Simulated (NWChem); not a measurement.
Single-point calculation, with input and output: AlPNH6Cl

The run: single-point calculation of AlPNH6Cl. Method and program: CAM-B3LYP/cc-pVDZ, RKS (NWChem 7.3.0).

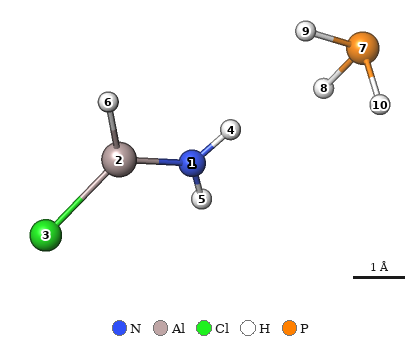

**Figure 1.** The structure as given in the input (ball-and-stick view, seen at a tilt; atoms are numbered from 1 in the order of the input). Sticks mark near contacts.

### Key numbers

```tsv
quantity	value
outcome	converged
total energy	−1102.416312 hartree
basis functions	98
dipole moment	1.88 D
hardware	1 thread of Intel Xeon (Granite Rapids), 16 GiB of memory available, shared host
wall time	45 s
peak memory	0.13 GiB
```

### Input file
```
start a
title "AlClH6NP"
memory stack 880 mb heap 220 mb global 1100 mb
geometry units angstrom noautosym nocenter noautoz
 N       -0.638120       0.261580      -0.711080
 Al       0.470580      -0.063120       0.611320
 Cl       1.406480      -1.940820       0.653320
 H       -1.141320       1.125680      -0.831080
 H       -0.859620      -0.384420      -1.451180
 H        0.761980       1.001080       1.728720
 P       -4.165580       2.602810      -2.123390
 H       -4.269610       1.193300      -2.258440
 H       -3.440250       2.509810      -0.906440
 H       -2.986220       2.668600      -2.911070
end
basis spherical bse
 * library cc-pVDZ
end
dft
 xc xcamb88 1.00 lyp 0.81 vwn_5 0.19 hfexch 1.00
 cam 0.33 cam_alpha 0.19 cam_beta 0.46
 grid fine
 convergence energy 1e-08
 direct
 iterations 100
 mulliken
 noprint "final vectors analysis"
end
task dft
```

Command:
```bash
nwchem a.nw > a.out
```

### Output
```
Northwest Computational Chemistry Package (NWChem) 7.3.0
             --------------------------------------------------------

           Job information
           ---------------

    nwchem branch   = 7.3.0
    use scalapack   = T
    input           = a.nw
    prefix          = a.
    data base       = ./a.db
    status          = startup
    nproc           =        1

           Memory information
           ------------------

    heap     =     28835840 doubles =      220.0 Mbytes
    stack    =    115343357 doubles =      880.0 Mbytes
    global   =    144179200 doubles =     1100.0 Mbytes (distinct from heap & stack)
    total    =    288358397 doubles =     2200.0 Mbytes
    verify   = yes
    hardfail = no

           Directory information
           ---------------------

  0 permanent = .
  0 scratch   = .

                                NWChem Input Module
                                -------------------

                                     AlClH6NP
                                     --------

 Scaling coordinates for geometry "geometry" by  1.889725989
 (inverse scale =  0.529177249)

                             Geometry "geometry" -> ""
                             -------------------------

 Output coordinates in angstroms (scale by  1.889725989 to convert to a.u.)

  No.       Tag          Charge          X              Y              Z
 ---- ---------------- ---------- -------------- -------------- --------------
    1 N                    7.0000    -0.63812000     0.26158000    -0.71108000
    2 Al                  13.0000     0.47058000    -0.06312000     0.61132000
    3 Cl                  17.0000     1.40648000    -1.94082000     0.65332000
    4 H                    1.0000    -1.14132000     1.12568000    -0.83108000
    5 H                    1.0000    -0.85962000    -0.38442000    -1.45118000
    6 H                    1.0000     0.76198000     1.00108000     1.72872000
    7 P                   15.0000    -4.16558000     2.60281000    -2.12339000
    8 H                    1.0000    -4.26961000     1.19330000    -2.25844000
    9 H                    1.0000    -3.44025000     2.50981000    -0.90644000
   10 H                    1.0000    -2.98622000     2.66860000    -2.91107000

      Atomic Mass
      -----------

      N                 14.003070
      Al                26.981540
      Cl                34.968850
      H                  1.007825
      P                 30.973760

 Effective nuclear repulsion energy (a.u.)     210.5484017728

            Nuclear Dipole moment (a.u.)
            ----------------------------
        X                 Y               Z
 ---------------- ---------------- ----------------
   -92.3280055829    28.6723588905   -46.1174399431

            XYZ format geometry
            -------------------
    10
 geometry
 N                    -0.63812000     0.26158000    -0.71108000
 Al                    0.47058000    -0.06312000     0.61132000
 Cl                    1.40648000    -1.94082000     0.65332000
 H                    -1.14132000     1.12568000    -0.83108000
 H                    -0.85962000    -0.38442000    -1.45118000
 H                     0.76198000     1.00108000     1.72872000
 P                    -4.16558000     2.60281000    -2.12339000
 H                    -4.26961000     1.19330000    -2.25844000
 H                    -3.44025000     2.50981000    -0.90644000
 H                    -2.98622000     2.66860000    -2.91107000

 ==============================================================================
                                internuclear distances
 ------------------------------------------------------------------------------
       center one      |      center two      | atomic units |  angstroms
 ------------------------------------------------------------------------------
    2 Al               |   1 N                |     3.31828  |     1.75596
    3 Cl               |   2 Al               |     3.96547  |     2.09844
    4 H                |   1 N                |     1.90317  |     1.00711
    5 H                |   1 N                |     1.90303  |     1.00704
    6 H                |   2 Al               |     2.96754  |     1.57036
    8 H                |   7 P                |     2.68300  |     1.41978
    9 H                |   7 P                |     2.68296  |     1.41976
   10 H                |   7 P                |     2.68292  |     1.41974
 ------------------------------------------------------------------------------
                         number of included internuclear distances:          8
 ==============================================================================

 ==============================================================================
                                 internuclear angles
 ------------------------------------------------------------------------------
        center 1       |       center 2       |       center 3       |  degrees
 ------------------------------------------------------------------------------
    2 Al               |   1 N                |   4 H                |   124.32
    2 Al               |   1 N                |   5 H                |   125.01
    4 H                |   1 N                |   5 H                |   110.67
    1 N                |   2 Al               |   3 Cl               |   117.53
    1 N                |   2 Al               |   6 H                |   121.85
    3 Cl               |   2 Al               |   6 H                |   120.62
    8 H                |   7 P                |   9 H                |    93.09
    8 H                |   7 P                |  10 H                |    93.10
    9 H                |   7 P                |  10 H                |    93.11
 ------------------------------------------------------------------------------
                            number of included internuclear angles:          9
 ==============================================================================

 Summary of "ao basis" -> "" (spherical)
 ------------------------------------------------------------------------------
       Tag                 Description            Shells   Functions and Types
 ---------------- ------------------------------  ------  ---------------------
 *                          cc-pVDZ                   on all atoms

                                 NWChem DFT Module
                                 -----------------

                                     AlClH6NP

                      Basis "ao basis" -> "ao basis" (spherical)
                      -----
  [basis functions not shown]

 Summary of "ao basis" -> "ao basis" (spherical)
 ------------------------------------------------------------------------------
       Tag                 Description            Shells   Functions and Types
 ---------------- ------------------------------  ------  ---------------------
 N                          cc-pVDZ                  6       14   3s2p1d
 Al                         cc-pVDZ                  8       18   4s3p1d
 Cl                         cc-pVDZ                  8       18   4s3p1d
 H                          cc-pVDZ                  3        5   2s1p
 P                          cc-pVDZ                  8       18   4s3p1d

 Summary of "ao basis" -> "ao basis" (spherical)
 ------------------------------------------------------------------------------
       Tag                 Description            Shells   Functions and Types
 ---------------- ------------------------------  ------  ---------------------
 N                          cc-pVDZ                  6       14   3s2p1d
 Al                         cc-pVDZ                  8       18   4s3p1d
 Cl                         cc-pVDZ                  8       18   4s3p1d
 H                          cc-pVDZ                  3        5   2s1p
 P                          cc-pVDZ                  8       18   4s3p1d

  int_init: cando_txs set to always be  F
  Caching 1-el integrals
  itol2e modified to match energy
  convergence criterion.
  tol_rho modified to match energy
  convergence criterion.

            General Information
            -------------------
          SCF calculation type: DFT
          Wavefunction type:  closed shell.
          No. of atoms     :    10
          No. of electrons :    58
           Alpha electrons :    29
            Beta electrons :    29
          Charge           :     0
          Spin multiplicity:     1
          Use of symmetry is: off; symmetry adaption is: off
          Maximum number of iterations: 100
          This is a Direct SCF calculation.
          AO basis - number of functions:    98
                     number of shells:    48
          Convergence on energy requested:  1.00D-08
          Convergence on density requested:  1.00D-05
          Convergence on gradient requested:  5.00D-04

              XC Information
              --------------
                     Hartree-Fock (Exact) Exchange  1.000
                   CAM-Becke88 Exchange Functional  1.000
                      VWN V Correlation Functional  0.190 local
              Lee-Yang-Parr Correlation Functional  0.810

           Range-Separation Parameters
           ---------------------------
           Alpha           :  0.19
           Beta            :  0.46
           Gamma           :  0.33
           Short-Range HF  :     F

             Grid Information
             ----------------
          Grid used for XC integration:  fine
          Radial quadrature: Mura-Knowles
          Angular quadrature: Lebedev.
          Tag              B.-S. Rad. Rad. Pts. Rad. Cut. Ang. Pts.
          ---              ---------- --------- --------- ---------
          N                   0.65       70          12.0       590
          Al                  1.25      123          14.0       770
          Cl                  1.00      123          16.0       770
          H                   0.35       60          15.0       590
          P                   1.00      123          16.0       770
          Grid pruning is: on
          Number of quadrature shells:   799
          Spatial weights used:  Erf1

          Convergence Information
          -----------------------
          Convergence aids based upon iterative change in
          total energy or number of iterations.
          Levelshifting, if invoked, occurs when the
          HOMO/LUMO gap drops below (HL_TOL):  1.00D-02
          DIIS, if invoked, will attempt to extrapolate
          using up to (NFOCK): 10 stored Fock matrices.

                    Damping( 0%)  Levelshifting(0.5)       DIIS
                  --------------- ------------------- ---------------
          dE  on:    start            ASAP                start
          dE off:    2 iters        100 iters           100 iters

      Screening Tolerance Information
      -------------------------------
          Density screening/tol_rho:  1.00D-11
          AO Gaussian exp screening on grid/accAOfunc:  18
          CD Gaussian exp screening on grid/accCDfunc:  20
          XC Gaussian exp screening on grid/accXCfunc:  20
          Schwarz screening/accCoul:  1.00D-09

      Superposition of Atomic Density Guess
      -------------------------------------

 Sum of atomic energies:       -1099.29525087

      Non-variational initial energy
      ------------------------------

 Total energy =   -1100.278773
 1-e energy   =   -1938.658432
 2-e energy   =     627.831258
 HOMO         =      -0.312415
 LUMO         =       0.020599

   Time after variat. SCF:      1.0

     ---------------------------------------------
      Total Density - Mulliken Population Analysis
     ---------------------------------------------

    Atom       Charge   Shell Charges
 -----------   ------   -------------------------------------------------------
    1 N    7     7.82   2.00  0.80  0.67  2.64  1.70  0.00
    2 Al  13    12.05   2.00  2.01  0.65  0.28  6.01  0.64  0.22  0.24
    3 Cl  17    17.45   2.00  2.01  0.95  0.95  6.00  3.20  2.33  0.01
    4 H    1     0.79   0.60  0.13  0.06
    5 H    1     0.79   0.60  0.13  0.06
    6 H    1     1.12   0.67  0.44  0.01
    7 P   15    15.17   2.00  2.01  0.90  0.79  6.00  1.72  1.67  0.08
    8 H    1     0.94   0.64  0.28  0.02
    9 H    1     0.94   0.64  0.28  0.02
   10 H    1     0.94   0.64  0.28  0.02
   Time prior to 1st pass:      1.0

 Grid_pts file          = ./a.gridpts.0
 Record size in doubles =  12289        No. of grid_pts per rec  =   3070
 Max. records in memory =    222        Max. recs in file   = *********

           Memory utilization after 1st SCF pass:
           Heap Space remaining (MW):        0.00                 593
          Stack Space remaining (MW):      115.34           115342588

   convergence    iter        energy       DeltaE   RMS-Dens  Diis-err    time
 ---------------- ----- ----------------- --------- --------- ---------  ------
 d= 0,ls=0.0,diis     1  -1102.3537394556 -1.31D+03  7.55D-03  5.20D-01     5.6
 d= 0,ls=0.0,diis     2  -1102.3779666649 -2.42D-02  3.30D-03  3.37D-01    10.2
 d= 0,ls=0.0,diis     3  -1102.4134084919 -3.54D-02  8.55D-04  2.52D-02    15.9
 d= 0,ls=0.0,diis     4  -1102.4161669816 -2.76D-03  2.34D-04  9.52D-04    21.6
 d= 0,ls=0.0,diis     5  -1102.4163060769 -1.39D-04  5.58D-05  2.86D-05    27.3
  Resetting Diis
 d= 0,ls=0.0,diis     6  -1102.4163119706 -5.89D-06  1.39D-05  1.73D-06    33.0
 d= 0,ls=0.0,diis     7  -1102.4163123383 -3.68D-07  3.46D-06  5.58D-08    38.7
 d= 0,ls=0.0,diis     8  -1102.4163123471 -8.78D-09  1.16D-06  3.69D-08    44.3

         Total DFT energy =    -1102.416312347080
      One electron energy =    -1942.408751045787
           Coulomb energy =      708.784391598259
    Exchange-Corr. energy =      -79.340354672344
 Nuclear repulsion energy =      210.548401772791

 Numeric. integr. density =       58.000001136709

     Total iterative time =     43.4s

     ---------------------------------------------
      Total Density - Mulliken Population Analysis
     ---------------------------------------------

    Atom       Charge   Shell Charges
 -----------   ------   -------------------------------------------------------
    1 N    7     7.30   2.01  0.72  0.63  2.47  1.46  0.01
    2 Al  13    12.55   2.00  2.03  0.65  0.19  6.01  0.98  0.32  0.37
    3 Cl  17    17.24   2.00  2.03  0.95  0.92  6.00  3.10  2.23  0.01
    4 H    1     0.91   0.71  0.14  0.06
    5 H    1     0.90   0.71  0.13  0.06
    6 H    1     1.11   0.70  0.40  0.01
    7 P   15    14.98   2.00  2.03  0.91  0.73  6.01  1.80  1.39  0.11
    8 H    1     1.00   0.71  0.27  0.02
    9 H    1     1.01   0.71  0.27  0.02
   10 H    1     1.00   0.71  0.27  0.02

     -------------------------------------------
      Total Density - Lowdin Population Analysis
     -------------------------------------------

    Atom       Charge   Shell Charges
 -----------   ------   -------------------------------------------------------
    1 N    7     7.11   1.90  0.64  0.50  2.25  1.79  0.03
    2 Al  13    12.95   2.00  1.82  0.60  0.35  5.92  1.03  0.58  0.65
    3 Cl  17    16.97   2.00  1.79  1.02  0.88  5.97  2.96  2.34  0.01
    4 H    1     0.94   0.58  0.22  0.15
    5 H    1     0.94   0.58  0.21  0.15
    6 H    1     1.10   0.60  0.48  0.02
    7 P   15    14.88   2.00  1.81  0.89  0.68  5.94  1.71  1.69  0.16
    8 H    1     1.04   0.62  0.37  0.05
    9 H    1     1.04   0.62  0.37  0.05
   10 H    1     1.04   0.62  0.37  0.05

 center of mass
 --------------
 x =  -1.47378441 y =   0.38284833 z =  -0.72039839

 moments of inertia (a.u.)
 ------------------
        1896.397933617844        1566.373118198453       -1113.422541824189
        1566.373118198453        2739.686487988303         792.490398703265
       -1113.422541824189         792.490398703265        3381.464421853469

     Multipole analysis of the density
     ---------------------------------

     L   x y z        total         alpha         beta         nuclear
     -   - - -        -----         -----         ----         -------
     0   0 0 0     -0.000000    -29.000000    -29.000000     58.000000

     1   1 0 0     -0.427532     45.950237     45.950237    -92.328006
     1   0 1 0      0.428494    -14.121932    -14.121932     28.672359
     1   0 0 1     -0.425367     22.846036     22.846036    -46.117440

     2   2 0 0    -38.526070   -628.564734   -628.564734   1218.603398
     2   1 1 0      4.164022    417.187741    417.187741   -830.211460
     2   1 0 1     -1.287476   -322.363922   -322.363922    643.440367
     2   0 2 0    -38.691016   -346.896011   -346.896011    655.101006
     2   0 1 1      0.977038    210.550159    210.550159   -420.123279
     2   0 0 2    -34.480372   -201.984092   -201.984092    369.487813

 Task  times  cpu:       44.3s     wall:       44.3s
 Total times  cpu:       44.3s     wall:       44.3s
```

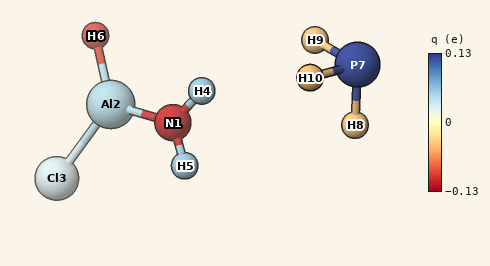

**Figure 2.** Löwdin charges, as the colour of each atom (ball-and-stick view, seen at a tilt; atoms are numbered from 1 in the order of the input). By element: N −0.11, Al +0.05, Cl +0.03, H −0.10 to +0.06 and P +0.12 e.
